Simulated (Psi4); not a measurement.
## CaBr: single-point calculation

CaBr, multiplicity 2, computed with B2PLYP/cc-pVTZ, UKS (Psi4 1.11).

The geometry comes from this level: PBE0-D4/def2-TZVP.

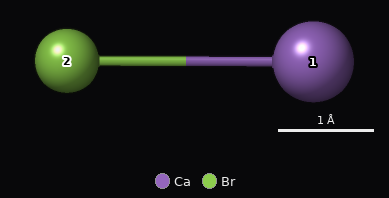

The structure (ball-and-stick view, seen on its broad side; atoms are numbered from 1 in the order of the input). Sticks mark near contacts. Bond lengths as drawn: Br–Ca 2.60 Å.

**Summary**

| quantity | value |
| --- | --- |
| outcome | converged |
| total energy | −3251.314186 hartree |
| SCF energy | −3251.184328 hartree |
| basis functions | 86 |
| ⟨S²⟩ | 0.750 |
| hardware | 1 thread of Intel Xeon (Granite Rapids), 64 GiB of memory available, shared host |
| wall time | 66 s |
| peak memory | 1.4 GiB |

**Input (input.inp)**
```
memory 2200 MB

molecule {
  0 2
  Ca     0.000000     0.000000     0.018570
  Br     0.000000     0.000000     2.614140
  symmetry c1
  no_reorient
  no_com
}

set {
  basis                cc-pVTZ
  reference            uks
  puream               true
  e_convergence        1e-09
  d_convergence        1e-08
  scf_type             pk
  dft_radial_points    99
  dft_spherical_points 590
  num_frozen_docc      14
  maxiter              100
}

e_tot, wfn = energy('b2plyp', return_wfn=True)
```

Run as:
```bash
psi4 input.inp input.out -n 1
```

**Log**
```
Psi4 1.11 release

   => Loading Basis Set <=

    Name: CC-PVTZ
    Role: ORBITAL
    Keyword: BASIS

         ---------------------------------------------------------
                                   SCF
                              UKS Reference
                        1 Threads,   2098 MiB Core
         ---------------------------------------------------------

  ==> Geometry <==

    Molecular point group: c1
    Full point group: C_inf_v

    Geometry (in Angstrom), charge = 0, multiplicity = 2:

       Center              X                  Y                   Z               Mass
    ------------   -----------------  -----------------  -----------------  -----------------
         CA           0.000000000000     0.000000000000     0.018570000000    39.962590863000
         BR           0.000000000000     0.000000000000     2.614140000000    78.918337600000

  Running in c1 symmetry.

  Rotational constants: A = ************  B =      0.03126  C =      0.03126 [cm^-1]
  Rotational constants: A = ************  B =    937.06667  C =    937.06667 [MHz]
  Nuclear repulsion =  142.713950103060228

  Charge       = 0
  Multiplicity = 2
  Electrons    = 55
  Nalpha       = 28
  Nbeta        = 27

  ==> Algorithm <==

  SCF Algorithm Type is PK.
  DIIS enabled.
  MOM disabled.
  Fractional occupation disabled.
  Guess Type is SAD.
  Energy threshold   = 1.00e-09
  Density threshold  = 1.00e-08
  Integral threshold = 1.00e-12

  ==> Primary Basis <==

  Basis Set: CC-PVTZ
    Blend: CC-PVTZ
    Number of shells: 30
    Number of basis functions: 86
    Number of Cartesian functions: 98
    Spherical Harmonics?: true
    Max angular momentum: 3

  ==> DFT Potential <==

   => LibXC <=

    Version 7.1.2

   => Composite Functional: B2PLYP <=

    B2PLYP Double Hybrid Exchange-Correlation Functional

    Deriv               =              1
    GGA                 =           TRUE
    Meta                =          FALSE

    Exchange Hybrid     =           TRUE
    MP2 Hybrid          =           TRUE

   => Exchange Functionals <=

    0.4700     XC_GGA_X_B88

   => Exact (HF) Exchange <=

    0.5300               HF

   => Correlation Functionals <=

    0.7300     XC_GGA_C_LYP

   => MP2 Correlation <=

    0.2700       MP2

   => LibXC Density Thresholds  <==

    XC_GGA_C_LYP:  1.00E-14
    XC_GGA_X_B88:  1.00E-15

   => Molecular Quadrature <=

    Radial Scheme          =       TREUTLER
    Pruning Scheme         =           NONE
    Nuclear Scheme         =       TREUTLER

    Blocking Scheme        =         OCTREE
    BS radius alpha        =              1
    Pruning alpha          =              1
    Radial Points          =             99
    Spherical Points       =            590
    Total Points           =         111451
    Total Blocks           =            998
    Max Points             =            255
    Max Functions          =             86
    Weights Tolerance      =       1.00E-15

  ==> Integral Setup <==

  Using in-core PK algorithm.
   Calculation information:
      Number of atoms:                   2
      Number of AO shells:              30
      Number of primitives:            238
      Number of atomic orbitals:        98
      Number of basis functions:        86

      Integral cutoff                 1.00e-12
      Number of threads:                 1

  Performing in-core PK
  Using 13998822 doubles for integral storage.
  We computed 108336 shell quartets total.
  Whereas there are 108345 unique shell quartets.

  ==> DiskJK: Disk-Based J/K Matrices <==

    J tasked:                  Yes
    K tasked:                  Yes
    wK tasked:                  No
    Memory [MiB]:             1326
    Schwarz Cutoff:          1E-12

  Cached 100.0% of DFT collocation blocks in 0.241 [GiB].

  Minimum eigenvalue in the overlap matrix is 3.4011405825E-03.
  Reciprocal condition number of the overlap matrix is 9.3030396840E-04.
    Using symmetric orthogonalization.

  ==> Pre-Iterations <==

  SCF Guess: Superposition of Atomic Densities via on-the-fly atomic UHF (no occupation information).

   -------------------------
    Irrep   Nso     Nmo
   -------------------------
     A         86      86
   -------------------------
    Total      86      86
   -------------------------

  ==> Iterations <==

                        Total Energy        Delta E     RMS |[F,P]|

   @UKS iter SAD: -3249.20893313825582   -3.24921e+03   0.00000e+00
   @UKS iter   1: -3250.86649731683474   -1.65756e+00   1.35080e-02 ADIIS/DIIS
   @UKS iter   2: -3250.92537667969282   -5.88794e-02   1.12234e-02 ADIIS/DIIS
   @UKS iter   3: -3251.17998328245540   -2.54607e-01   8.32504e-04 ADIIS/DIIS
   @UKS iter   4: -3251.18369858657798   -3.71530e-03   2.35688e-04 ADIIS/DIIS
   @UKS iter   5: -3251.18416606093933   -4.67474e-04   7.08688e-05 DIIS
   @UKS iter   6: -3251.18425250966129   -8.64487e-05   3.14219e-05 DIIS
   @UKS iter   7: -3251.18431681215498   -6.43025e-05   1.40562e-05 DIIS
   @UKS iter   8: -3251.18432745214932   -1.06400e-05   4.49962e-06 DIIS
   @UKS iter   9: -3251.18432813529125   -6.83142e-07   1.01602e-06 DIIS
   @UKS iter  10: -3251.18432816940549   -3.41142e-08   2.23211e-07 DIIS
   @UKS iter  11: -3251.18432816985023   -4.44743e-10   5.78184e-08 DIIS
   @UKS iter  12: -3251.18432816989480   -4.45652e-11   1.41534e-08 DIIS
   @UKS iter  13: -3251.18432816989889   -4.09273e-12   2.67228e-09 DIIS
  Energy and wave function converged.

  ==> Post-Iterations <==

   Electrons on quadrature grid:
      Nalpha   =   27.9999998774 ; deviation = -1.226e-07
      Nbeta    =   26.9999998752 ; deviation = -1.248e-07
      Ntotal   =   54.9999997526 ; deviation = -2.474e-07

   @Spin Contamination Metric:   2.810082041E-04
   @S^2 Expected:                7.500000000E-01
   @S^2 Observed:                7.502810082E-01
   @S   Expected:                5.000000000E-01
   @S   Observed:                5.000000000E-01

    Orbital Energies [Eh]
    ---------------------

    Alpha Occupied:

       1A   -485.796131     2A   -147.063359     3A    -63.547783
       4A    -57.169707     5A    -57.169554     6A    -57.169554
       7A    -16.022885     8A    -13.019383     9A    -13.019383
      10A    -13.018331    11A     -9.107795    12A     -6.840669
      13A     -6.839911    14A     -6.839911    15A     -2.801586
      16A     -2.801267    17A     -2.801267    18A     -2.800722
      19A     -2.800720    20A     -2.007167    21A     -1.209136
      22A     -1.209136    23A     -1.208943    24A     -0.804279
      25A     -0.340237    26A     -0.313833    27A     -0.313833
      28A     -0.183635

    Alpha Virtual:

      29A     -0.023671    30A     -0.023671    31A     -0.008510
      32A      0.015594    33A      0.015594    34A      0.045295
      35A      0.045295    36A      0.049581    37A      0.068451
      38A      0.102788    39A      0.102788    40A      0.119223
      41A      0.119223    42A      0.122029    43A      0.122029
      44A      0.123497    45A      0.197532    46A      0.326525
      47A      0.384100    48A      0.384100    49A      0.397094
      50A      0.397094    51A      0.445198    52A      0.445198
      53A      0.449541    54A      0.449541    55A      0.450887
      56A      0.510414    57A      0.515276    58A      0.515276
      59A      0.521847    60A      0.521847    61A      0.555011
      62A      0.576105    63A      0.576105    64A      0.667859
      65A      0.667859    66A      0.706277    67A      0.760064
      68A      0.793481    69A      0.793481    70A      1.075587
      71A      1.645532    72A      1.645532    73A      1.659840
      74A      1.659841    75A      1.679617    76A      1.681387
      77A      1.681387    78A      1.927112    79A      1.927113
      80A      1.941917    81A      1.941917    82A      2.053531
      83A      2.094726    84A      2.094726    85A      2.315825
      86A      3.542574

    Beta Occupied:

       1A   -485.796012     2A   -147.061985     3A    -63.547699
       4A    -57.169508     5A    -57.169508     6A    -57.169449
       7A    -16.020814     8A    -13.018409     9A    -13.018409
      10A    -13.016555    11A     -9.107559    12A     -6.840104
      13A     -6.839821    14A     -6.839821    15A     -2.801297
      16A     -2.801042    17A     -2.801042    18A     -2.800673
      19A     -2.800671    20A     -2.001196    21A     -1.206710
      22A     -1.206710    23A     -1.202301    24A     -0.802364
      25A     -0.336203    26A     -0.313532    27A     -0.313532

    Beta Virtual:

      28A     -0.057513    29A      0.001151    30A      0.001151
      31A      0.009535    32A      0.025737    33A      0.025737
      34A      0.049643    35A      0.049643    36A      0.061791
      37A      0.074897    38A      0.113499    39A      0.113499
      40A      0.121908    41A      0.121908    42A      0.125973
      43A      0.125973    44A      0.129197    45A      0.204182
      46A      0.329680    47A      0.385421    48A      0.385421
      49A      0.402802    50A      0.402802    51A      0.455510
      52A      0.455510    53A      0.455688    54A      0.456840
      55A      0.456840    56A      0.522462    57A      0.526302
      58A      0.526302    59A      0.531952    60A      0.531952
      61A      0.568919    62A      0.577559    63A      0.577559
      64A      0.674835    65A      0.674835    66A      0.707481
      67A      0.765490    68A      0.796573    69A      0.796573
      70A      1.077672    71A      1.645580    72A      1.645580
      73A      1.660616    74A      1.660616    75A      1.681362
      76A      1.682925    77A      1.682925    78A      1.927305
      79A      1.927306    80A      1.942154    81A      1.942154
      82A      2.054471    83A      2.095594    84A      2.095594
      85A      2.317830    86A      3.542780

    Final Occupation by Irrep:
              A
    DOCC [    27 ]
    SOCC [     1 ]
    NA   [    28 ]
    NB   [    27 ]

  @UKS Final Energy: -3251.18432816989889

   => Energetics <=

    Nuclear Repulsion Energy =            142.7139501030602275
    One-Electron Energy =               -4796.7872882291312635
    Two-Electron Energy =                1463.4894399180921027
    DFT Exchange-Correlation Energy =     -60.6004299619202342
    Empirical Dispersion Energy =           0.0000000000000000
    VV10 Nonlocal Energy =                  0.0000000000000000
    Total Energy =                      -3251.1843281698988903

  UHF NO Occupations:
  HONO-2 :   26  A 1.9999787
  HONO-1 :   27  A 1.9999261
  HONO-0 :   28  A 1.0000000
  LUNO+0 :   29  A 0.0000739
  LUNO+1 :   30  A 0.0000213
  LUNO+2 :   31  A 0.0000213
  LUNO+3 :   32  A 0.0000188

Computation Completed

Properties will be evaluated at   0.000000,   0.000000,   0.000000 [a0]

Properties computed using the SCF density matrix

 Multipole Moments:

 ------------------------------------------------------------------------------------
     Multipole            Electronic (a.u.)      Nuclear  (a.u.)        Total (a.u.)
 ------------------------------------------------------------------------------------

 L = 1.  Multiply by 2.5417464519 to convert [e a0] to [Debye]
 Dipole X            :          0.0000000            0.0000000            0.0000000
 Dipole Y            :          0.0000000            0.0000000            0.0000000
 Dipole Z            :       -175.2923051          173.6021472           -1.6901579
 Magnitude           :                                                    1.6901579

 ------------------------------------------------------------------------------------

	total time  =         63 seconds =       1.05 minutes

   => Loading Basis Set <=

    Name: (CC-PVTZ AUX)
    Role: RIFIT
    Keyword: DF_BASIS_MP2

	 --------------------------------------------------------
	                          DF-MP2
	      2nd-Order Density-Fitted Moller-Plesset Theory
	              UMP2 Wavefunction,   1 Threads

	 --------------------------------------------------------

	 --------------------------------------------------------
	                 NBF =    86, NAUX =   365
	 --------------------------------------------------------
	   CLASS    FOCC     OCC    AOCC    AVIR     VIR    FVIR
	   ALPHA      14      28      14      58      58       0
	    BETA      14      27      13      59      59       0
	 --------------------------------------------------------

	-----------------------------------------------------------
	 ==================> DF-MP2 Energies <====================
	-----------------------------------------------------------
	 Reference Energy          =   -3251.1843281698988903 [Eh]
	 Singles Energy            =      -0.0000000000000000 [Eh]
	 Same-Spin Energy          =      -0.1466295731145769 [Eh]
	 Opposite-Spin Energy      =      -0.3343255252740467 [Eh]
	 Correlation Energy        =      -0.4809550983886237 [Eh]
	 Total Energy              =   -3251.6652832682875669 [Eh]
	-----------------------------------------------------------
	 ================> DF-SCS-MP2 Energies <==================
	-----------------------------------------------------------
	 SCS Same-Spin Scale       =       0.3333333333333333 [-]
	 SCS Opposite-Spin Scale   =       1.2000000000000000 [-]
	 SCS Same-Spin Energy      =      -0.0488765243715256 [Eh]
	 SCS Opposite-Spin Energy  =      -0.4011906303288561 [Eh]
	 SCS Correlation Energy    =      -0.4500671547003817 [Eh]
	 SCS Total Energy          =   -3251.6343953245991543 [Eh]
	-----------------------------------------------------------

    B2PLYP Energy Summary
    ---------------------
    DFT Reference Energy                  = -3251.1843281698988903
    Scaled MP2 Correlation                =    -0.1298578765649284
    @Final double-hybrid DFT total energy = -3251.3141860464638739

	total time  =          1 seconds =       0.02 minutes

    Psi4 run time: 0:01:04.51
```
